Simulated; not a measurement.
Os (P6_3/mmc, No. 194): the input geometry of an electronic-structure calculation (not necessarily at equilibrium).

```cif
data_structure
_symmetry_space_group_name_H-M 'P 1'
_symmetry_Int_Tables_number 1
_cell_length_a 2.7655
_cell_length_b 2.7655
_cell_length_c 4.3570
_cell_angle_alpha 90.000
_cell_angle_beta 90.000
_cell_angle_gamma 120.000
_cell_volume 28.86
loop_
_atom_site_label
_atom_site_type_symbol
_atom_site_fract_x
_atom_site_fract_y
_atom_site_fract_z
_atom_site_occupancy
Os1 Os 0.33333 0.66667 0.25000 1
Os2 Os 0.66667 0.33333 0.75000 1
```

**What will an iDPC-like image along [201] show? Simulated as the projected potential of neutral atoms (B = 0.8 Å²) blurred by a 0.50 Å probe, the thin-sample limit of integrated differential phase contrast. The display is stretched by a gamma of 0.65; percentages refer to the linear signal.**

The columns repeat on a centred rectangular net of 1.71 × 4.79 Å (plane group c2mm). All columns are alike (Os). The shortest distance between visible columns is 1.17 Å in projection. Along the beam the structure repeats every 7.04 Å (by the cell; the image doesn't show it).

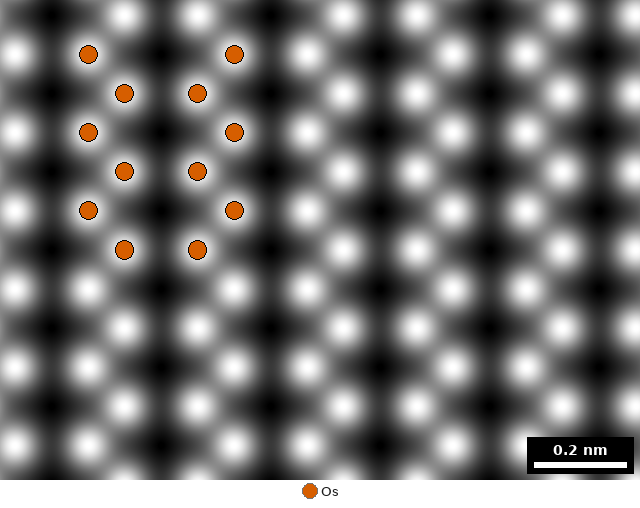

The simulated image, with the columns of the model marked in one corner.

Run time: a run of the calculation behind this (2 atoms in its input) took 1.2 s of wall time on 4 threads (processor not recorded). The program was a development build.
